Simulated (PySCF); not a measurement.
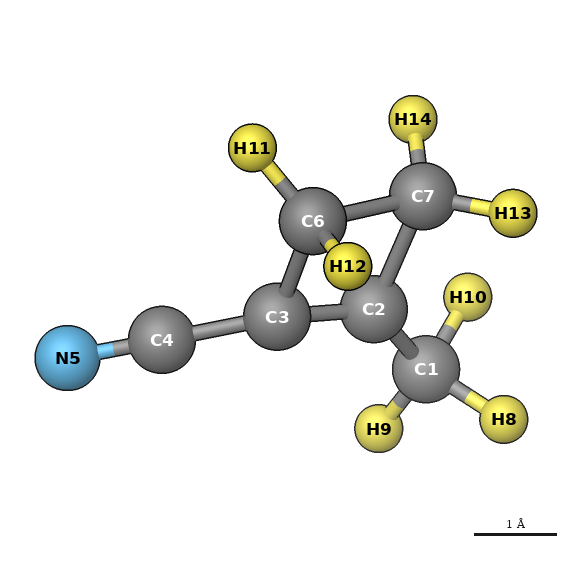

Atoms carry their numbers in the input. Geometry: a distorted geometry made from a computed GFN2-xTB structure, not a minimum.

List the bonds and their lengths.

```tsv
bond	length (Å)	order
C1–C2	1.472	single
C1–H8	1.157	single
C1–H9	1.140	single
C1–H10	1.137	single
C2–C3	1.346	double
C2–C7	1.700	single
C3–C4	1.447	single
C3–C6	1.589	single
C4–N5	1.182	triple
C6–C7	1.611	single
C6–H11	1.169	single
C6–H12	1.184	single
C7–H13	1.157	single
C7–H14	1.176	single
```

Time and hardware: the PBE0/pcSseg-1 NMR shielding run behind this (14 atoms in its input) took 20 s on one thread of Arm Neoverse V1, with a peak memory of 0.8 GiB. The host was shared, so the time is rough.
